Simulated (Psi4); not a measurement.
## Energy and gradient calculation, with input and output: CH₆BFSi

- system: CH₆BFSi, SMILES CB(F)[SiH3]
- method: PBE0/cc-pVDZ, RKS (Psi4 1.11)

The geometry comes from this level: PBE0-D4/def2-TZVP.

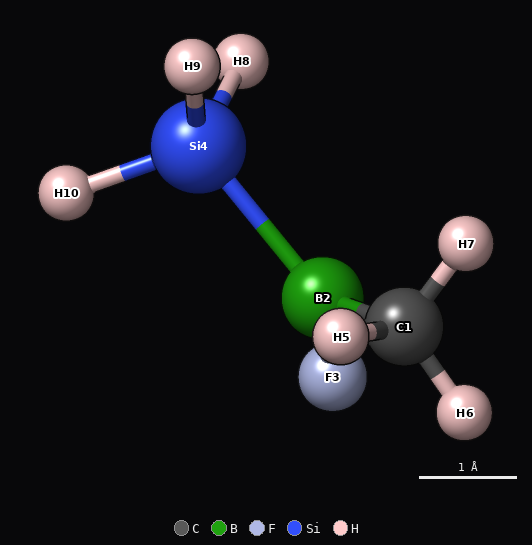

Figure 1. The input geometry (ball-and-stick view, seen at a tilt; atoms are numbered from 1 in the order of the input).

## Summary

- outcome: converged
- total energy: −455.639329 hartree
- basis functions: 90
- largest force: 0.548 eV/Å
- HOMO: −7.85 eV
- LUMO: −1.03 eV
- dipole moment: 1.32 D
- hardware: 1 thread of Intel Xeon @ 2.50GHz (Skylake/Cascade Lake), 64 GiB of memory available, shared host
- wall time: 15 s
- peak memory: 0.74 GiB

## The input (run.py)
```python
import psi4

psi4.set_memory('1600 MB')
psi4.set_num_threads(1)
psi4.core.set_output_file('output.dat', False)

molecule = psi4.geometry("""
C     -0.194700     1.062600    -1.173800
B      0.436400    -0.202200    -0.521600
F      1.334700    -0.902100    -1.212300
Si    -0.009900    -0.900200     1.348500
H     -0.019200     1.937900    -0.537600
H      0.178600     1.270800    -2.178600
H     -1.285200     0.955600    -1.212600
H     -0.585400    -2.272200     1.261900
H     -0.994000    -0.026800     2.045400
H      1.222000    -0.974700     2.183600
symmetry c1
""")

psi4.set_options({
    'basis': 'cc-pVDZ',
    'scf_type': 'df',
    'guess': 'modhuckel',
})

E, wfn = psi4.gradient('PBE0', molecule=molecule, return_wfn=True)
print('gradient / Eh bohr^-1')
print(E.np.round(6))
print(f'energy = {wfn.energy():.10f} Eh')
```

Run as:
```bash
python run.py
```

## What the program printed
```
gradient() will perform analytic gradient computation.

   => Loading Basis Set <=

    Name: CC-PVDZ
    Role: ORBITAL
    Keyword: BASIS

         ---------------------------------------------------------
                                   SCF
                              RKS Reference
                        1 Threads,   1525 MiB Core
         ---------------------------------------------------------

  ==> Geometry <==

    Molecular point group: c1
    Full point group: C1

    Geometry (in Angstrom), charge = 0, multiplicity = 1:

       Center              X                  Y                   Z               Mass
    ------------   -----------------  -----------------  -----------------  -----------------
         C           -0.537366167146     1.469017954167    -1.126995650158    12.000000000000
         B            0.093733832854     0.204217954167    -0.474795650158    11.009305360000
         F            0.992033832854    -0.495682045833    -1.165495650158    18.998403162730
         SI          -0.352566167146    -0.493782045833     1.395304349842    27.976926534650
         H           -0.361866167146     2.344317954167    -0.490795650158     1.007825032230
         H           -0.164066167146     1.677217954167    -2.131795650158     1.007825032230
         H           -1.627866167146     1.362017954167    -1.165795650158     1.007825032230
         H           -0.928066167146    -1.865782045833     1.308704349842     1.007825032230
         H           -1.336666167146     0.379617954167     2.092204349842     1.007825032230
         H            0.879333832854    -0.568282045833     2.230404349842     1.007825032230

  Running in c1 symmetry.

  Rotational constants: A =      0.27083  B =      0.11903  C =      0.08646 [cm^-1]
  Rotational constants: A =   8119.27133  B =   3568.43802  C =   2591.99025 [MHz]
  Nuclear repulsion =  144.503085641562933

  Charge       = 0
  Multiplicity = 1
  Electrons    = 40
  Nalpha       = 20
  Nbeta        = 20

  ==> Algorithm <==

  SCF Algorithm Type is DF.
  DIIS enabled.
  MOM disabled.
  Fractional occupation disabled.
  Guess Type is MODHUCKEL.
  Energy threshold   = 1.00e-08
  Density threshold  = 1.00e-08
  Integral threshold = 1.00e-12

  ==> Primary Basis <==

  Basis Set: CC-PVDZ
    Blend: CC-PVDZ
    Number of shells: 44
    Number of basis functions: 90
    Number of Cartesian functions: 94
    Spherical Harmonics?: true
    Max angular momentum: 2

  ==> DFT Potential <==

   => LibXC <=

    Version 7.1.2

   => Composite Functional: PBE0 <=

    PBE0 Hyb-GGA Exchange-Correlation Functional

    Deriv               =              1
    GGA                 =           TRUE
    Meta                =          FALSE

    Exchange Hybrid     =           TRUE
    MP2 Hybrid          =          FALSE

   => Exchange Functionals <=

    0.7500   Perdew, Burke & Ernzerhof

   => Exact (HF) Exchange <=

    0.2500               HF

   => Correlation Functionals <=

    1.0000   Perdew, Burke & Ernzerhof

   => LibXC Density Thresholds  <==

    XC_HYB_GGA_XC_PBEH:  1.00E-15

   => Molecular Quadrature <=

    Radial Scheme          =       TREUTLER
    Pruning Scheme         =           NONE
    Nuclear Scheme         =       TREUTLER

    Blocking Scheme        =         OCTREE
    BS radius alpha        =              1
    Pruning alpha          =              1
    Radial Points          =             75
    Spherical Points       =            302
    Total Points           =         215576
    Total Blocks           =           1658
    Max Points             =            256
    Max Functions          =             90
    Weights Tolerance      =       1.00E-15

   => Loading Basis Set <=

    Name: (CC-PVDZ AUX)
    Role: JKFIT
    Keyword: DF_BASIS_SCF

  ==> Integral Setup <==

  DFHelper Memory: AOs need 0.031 GiB; user supplied 0.665 GiB.
  SCF_SUBTYPE=INCORE selected. In-core MEM_DF algorithm will be used.
  Using in-core AOs.

  ==> MemDFJK: Density-Fitted J/K Matrices <==

    J tasked:                   Yes
    K tasked:                   Yes
    wK tasked:                   No
    Memory [MiB]:               681
    Algorithm:                 Core
    Schwarz Cutoff:           1E-12
    Mask sparsity (%):       0.5432
    Fitting Condition:        1E-10

   => Auxiliary Basis Set <=

  Basis Set: (CC-PVDZ AUX)
    Blend: CC-PVDZ-JKFIT
    Number of shells: 162
    Number of basis functions: 460
    Number of Cartesian functions: 523
    Spherical Harmonics?: true
    Max angular momentum: 3

  Cached 100.0% of DFT collocation blocks in 0.452 [GiB].

  Minimum eigenvalue in the overlap matrix is 4.7551238733E-03.
  Reciprocal condition number of the overlap matrix is 8.9939672934E-04.
    Using symmetric orthogonalization.

  ==> Pre-Iterations <==

   -------------------------------------------------------
    Irrep   Nso     Nmo     Nalpha   Nbeta   Ndocc  Nsocc
   -------------------------------------------------------
     A         90      90      20      20      20       0
   -------------------------------------------------------
    Total      90      90      20      20      20       0
   -------------------------------------------------------

  ==> Iterations <==

                           Total Energy        Delta E     RMS |[F,P]|

   @DF-RKS iter   1:  -454.66878311257807   -4.54669e+02   1.83527e-02 DIIS/ADIIS
   @DF-RKS iter   2:  -455.22804372458955   -5.59261e-01   1.06838e-02 DIIS/ADIIS
   @DF-RKS iter   3:  -455.44888640229743   -2.20843e-01   7.85356e-03 DIIS/ADIIS
   @DF-RKS iter   4:  -455.63534859217617   -1.86462e-01   1.15972e-03 DIIS/ADIIS
   @DF-RKS iter   5:  -455.63867335383190   -3.32476e-03   4.27338e-04 DIIS/ADIIS
   @DF-RKS iter   6:  -455.63930669601359   -6.33342e-04   6.93017e-05 DIIS
   @DF-RKS iter   7:  -455.63932756727581   -2.08713e-05   1.37890e-05 DIIS
   @DF-RKS iter   8:  -455.63932862376009   -1.05648e-06   2.91450e-06 DIIS
   @DF-RKS iter   9:  -455.63932867021936   -4.64593e-08   9.32380e-07 DIIS
   @DF-RKS iter  10:  -455.63932867411103   -3.89167e-09   2.13924e-07 DIIS
   @DF-RKS iter  11:  -455.63932867426615   -1.55126e-10   1.61932e-08 DIIS
   @DF-RKS iter  12:  -455.63932867426774   -1.59162e-12   3.96246e-09 DIIS
  Energy and wave function converged.

  ==> Post-Iterations <==

   Electrons on quadrature grid:
      Ntotal   =   39.9999707670 ; deviation = -2.923e-05

    Orbital Energies [Eh]
    ---------------------

    Doubly Occupied:

       1A    -66.244384     2A    -24.793103     3A    -10.219593
       4A     -6.848486     5A     -5.319411     6A     -3.653098
       7A     -3.653079     8A     -3.651966     9A     -1.247619
      10A     -0.735225    11A     -0.578340    12A     -0.545633
      13A     -0.478138    14A     -0.475768    15A     -0.433048
      16A     -0.415866    17A     -0.392551    18A     -0.353776
      19A     -0.351639    20A     -0.288361

    Virtual:

      21A     -0.037920    22A      0.052619    23A      0.063818
      24A      0.078695    25A      0.087585    26A      0.110060
      27A      0.133942    28A      0.155373    29A      0.175209
      30A      0.259213    31A      0.287220    32A      0.296316
      33A      0.335059    34A      0.335727    35A      0.355008
      36A      0.367692    37A      0.368681    38A      0.413904
      39A      0.469012    40A      0.470242    41A      0.510975
      42A      0.516322    43A      0.540053    44A      0.591595
      45A      0.601973    46A      0.626869    47A      0.638593
      48A      0.691371    49A      0.730240    50A      0.746361
      51A      0.802885    52A      0.864341    53A      0.889564
      54A      0.928944    55A      0.973228    56A      1.024252
      57A      1.142337    58A      1.241543    59A      1.246704
      60A      1.248640    61A      1.317462    62A      1.339309
      63A      1.407948    64A      1.412873    65A      1.423927
      66A      1.462468    67A      1.529267    68A      1.552517
      69A      1.643802    70A      1.650145    71A      1.669143
      72A      1.681281    73A      1.736077    74A      1.793256
      75A      1.883092    76A      1.908103    77A      2.005157
      78A      2.008913    79A      2.024956    80A      2.151927
      81A      2.202586    82A      2.289052    83A      2.443209
      84A      2.484642    85A      2.525910    86A      3.589286
      87A      3.597009    88A      3.743095    89A      3.874290
      90A      4.055792

    Final Occupation by Irrep:
              A
    DOCC [    20 ]
    NA   [    20 ]
    NB   [    20 ]

  @DF-RKS Final Energy:  -455.63932867426774

   => Energetics <=

    Nuclear Repulsion Energy =            144.5030856415629330
    One-Electron Energy =                -915.8825381029632808
    Two-Electron Energy =                 348.1525061971742616
    DFT Exchange-Correlation Energy =     -32.4123824100416797
    Empirical Dispersion Energy =           0.0000000000000000
    VV10 Nonlocal Energy =                  0.0000000000000000
    Total Energy =                       -455.6393286742677446

Computation Completed

Properties will be evaluated at   0.000000,   0.000000,   0.000000 [a0]

Properties computed using the SCF density matrix

 Multipole Moments:

 ------------------------------------------------------------------------------------
     Multipole            Electronic (a.u.)      Nuclear  (a.u.)        Total (a.u.)
 ------------------------------------------------------------------------------------

 L = 1.  Multiply by 2.5417464519 to convert [e a0] to [Debye]
 Dipole X            :          4.1006796           -4.3508047           -0.2501251
 Dipole Y            :         -2.9535036            3.3830220            0.4295185
 Dipole Z            :         -3.4624870            3.3103731           -0.1521139
 Magnitude           :                                                    0.5197955

 ------------------------------------------------------------------------------------

	total time  =         10 seconds =       0.17 minutes

         ------------------------------------------------------------
                                   SCF GRAD
         ------------------------------------------------------------

  ==> Geometry <==

    Molecular point group: c1
    Full point group: C1

    Geometry (in Angstrom), charge = 0, multiplicity = 1:

       Center              X                  Y                   Z               Mass
    ------------   -----------------  -----------------  -----------------  -----------------
         C           -0.537366167146     1.469017954167    -1.126995650158    12.000000000000
         B            0.093733832854     0.204217954167    -0.474795650158    11.009305360000
         F            0.992033832854    -0.495682045833    -1.165495650158    18.998403162730
         SI          -0.352566167146    -0.493782045833     1.395304349842    27.976926534650
         H           -0.361866167146     2.344317954167    -0.490795650158     1.007825032230
         H           -0.164066167146     1.677217954167    -2.131795650158     1.007825032230
         H           -1.627866167146     1.362017954167    -1.165795650158     1.007825032230
         H           -0.928066167146    -1.865782045833     1.308704349842     1.007825032230
         H           -1.336666167146     0.379617954167     2.092204349842     1.007825032230
         H            0.879333832854    -0.568282045833     2.230404349842     1.007825032230

  Nuclear repulsion =  144.503085641562933

  ==> Basis Set <==

  Basis Set: CC-PVDZ
    Blend: CC-PVDZ
    Number of shells: 44
    Number of basis functions: 90
    Number of Cartesian functions: 94
    Spherical Harmonics?: true
    Max angular momentum: 2

  ==> DFJKGrad: Density-Fitted SCF Gradients <==

    Gradient:                    1
    J tasked:                  Yes
    K tasked:                  Yes
    wK tasked:                  No
    Integrals threads:           1
    Memory [MiB]:             1144
    Schwarz Cutoff:          1E-12
    Fitting Condition:       1E-10

   => Auxiliary Basis Set <=

  Basis Set: (CC-PVDZ AUX)
    Blend: CC-PVDZ-JKFIT
    Number of shells: 162
    Number of basis functions: 460
    Number of Cartesian functions: 523
    Spherical Harmonics?: true
    Max angular momentum: 3

  ==> DFT Potential <==

   => LibXC <=

    Version 7.1.2

   => Composite Functional: PBE0 <=

    PBE0 Hyb-GGA Exchange-Correlation Functional

    Deriv               =              1
    GGA                 =           TRUE
    Meta                =          FALSE

    Exchange Hybrid     =           TRUE
    MP2 Hybrid          =          FALSE

   => Exchange Functionals <=

    0.7500   Perdew, Burke & Ernzerhof

   => Exact (HF) Exchange <=

    0.2500               HF

   => Correlation Functionals <=

    1.0000   Perdew, Burke & Ernzerhof

   => LibXC Density Thresholds  <==

    XC_HYB_GGA_XC_PBEH:  1.00E-15

   => Molecular Quadrature <=

    Radial Scheme          =       TREUTLER
    Pruning Scheme         =           NONE
    Nuclear Scheme         =       TREUTLER

    Blocking Scheme        =         OCTREE
    BS radius alpha        =              1
    Pruning alpha          =              1
    Radial Points          =             75
    Spherical Points       =            302
    Total Points           =         215576
    Total Blocks           =           1658
    Max Points             =            256
    Max Functions          =             90
    Weights Tolerance      =       1.00E-15

  -Total Gradient:
     Atom            X                  Y                   Z
    ------   -----------------  -----------------  -----------------
       1       -0.001718242239     0.003117351903    -0.001324487796
       2        0.006156942420    -0.004534997281    -0.005144507185
       3       -0.007217127684     0.005816901851     0.005265619814
       4       -0.000737066660    -0.001777227396     0.003862771453
       5       -0.000958758439    -0.004273232033    -0.003405485277
       6       -0.002012610212    -0.001033803975     0.005322779036
       7        0.005482830689     0.000731446278     0.000032413101
       8        0.001630646811     0.004089073818     0.000056106403
       9        0.002921002526    -0.002467625821    -0.002214751502
      10       -0.003525507472     0.000374083304    -0.002564932206

	total time  =          3 seconds =       0.05 minutes
```

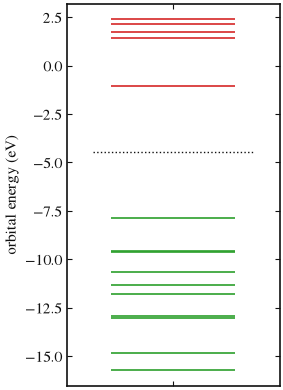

Figure 2. Orbital energies near the frontier; the dotted line parts filled from empty levels, and levels within 0.02 eV of each other stand side by side. Highest filled −7.85 eV, lowest empty −1.03 eV, 6.82 eV apart.
